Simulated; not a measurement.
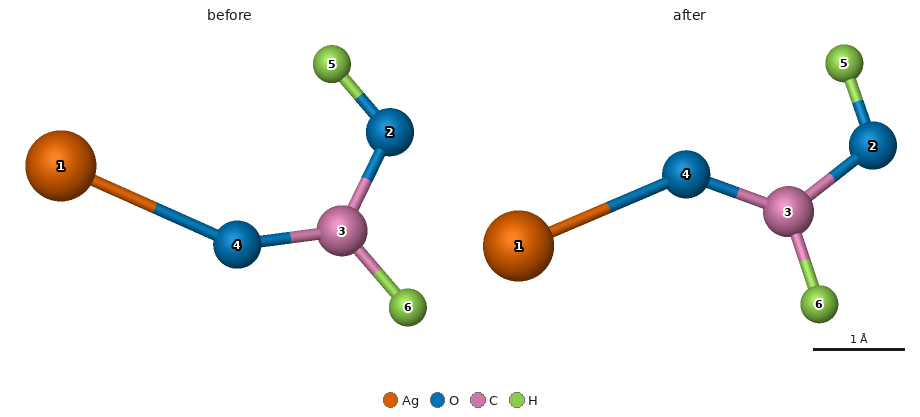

The structure of CH$_{2}$AgO$_{2}$ (charge +1) before (left) and after (right) a relaxation, at one scale.

A ball-and-stick model, seen at a tilt.

All numbers below come from RKS PBE0-D4/def2-TZVP. (force threshold 0.005 eV/Å; at most 200 steps)

### Describe what moved and what it gained.

The energy falls by 3.75 kcal/mol in 14 accepted moves (16 points after the start). The largest force component goes from 1.5 to 0.0043 eV/Å. The line search rejected the trial steps at points 2, 15 of the run, counted from 0. The atom that moves furthest after the best rigid fit is Ag1 (0.92 Å). Largest moves by element: Ag 0.92 Å, O 0.81 Å, H 0.61 Å, C 0.26 Å. Some distances before and after: C3–H6 1.114 → 1.094 Å, Ag1–O4 2.161 → 2.178 Å, O2–C3 1.307 → 1.292 Å, C3–O4 1.239 → 1.224 Å. Among the angles between lasting bonds that change: Ag1–O4–C3 148.0° → 137.4°, O2–C3–O4 127.5° → 123.6°, O4–C3–H6 120.5° → 124.3°. Cost: 14 s on 4 threads of AMD EPYC 9R45 96-Core (shared host).
